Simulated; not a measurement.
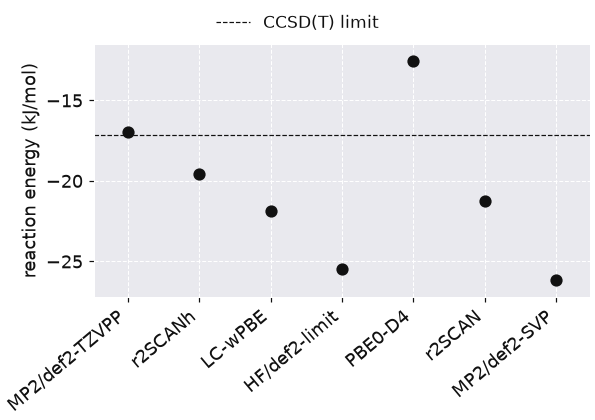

Electronic reaction energy of CH₄AlBrFN (C[NH][Al]([F])[Br]) + HF (F) → CH₄AlF₂N (C[NH][Al]([F])[F]) + HBr (Br) (SMILES in brackets) at several levels (functionals in def2-TZVPP unless a basis is named), isolated molecules at PBE0-D4 triple-zeta geometries, minima by their frequencies, no zero-point or thermal terms. The line is frozen-core CCSD(T) at the basis limit (MP2 extrapolated from triple and quadruple zeta, plus CCSD(T) less MP2 in a smaller set). No dispersion term is added to r2SCANh, LC-wPBE and r2SCAN. The distance of MP2/def2-TZVPP and MP2/def2-SVP to the limit includes basis error.

### Which level comes closest to the line (CCSD(T) limit), and which misses most?

Closest MP2/def2-TZVPP (−17.0 kJ/mol), against −17.1 kJ/mol; farthest MP2/def2-SVP (−26.1 kJ/mol).

### Give the values.

```
         level  kJ/mol  less CCSD(T) limit
MP2/def2-TZVPP   −17.0                 0.2
       r2SCANh   −19.6                −2.5
       LC-wPBE   −21.9                −4.7
 HF/def2-limit   −25.5                −8.3
       PBE0-D4   −12.6                 4.5
        r2SCAN   −21.2                −4.1
  MP2/def2-SVP   −26.1                −9.0
 CCSD(T) limit   −17.1                 0.0
```

Caveats: no scalar relativity up to krypton; outer-core shells are correlated without core-valence functions, which makes the correlated values less sure; one conformer of each flexible molecule.
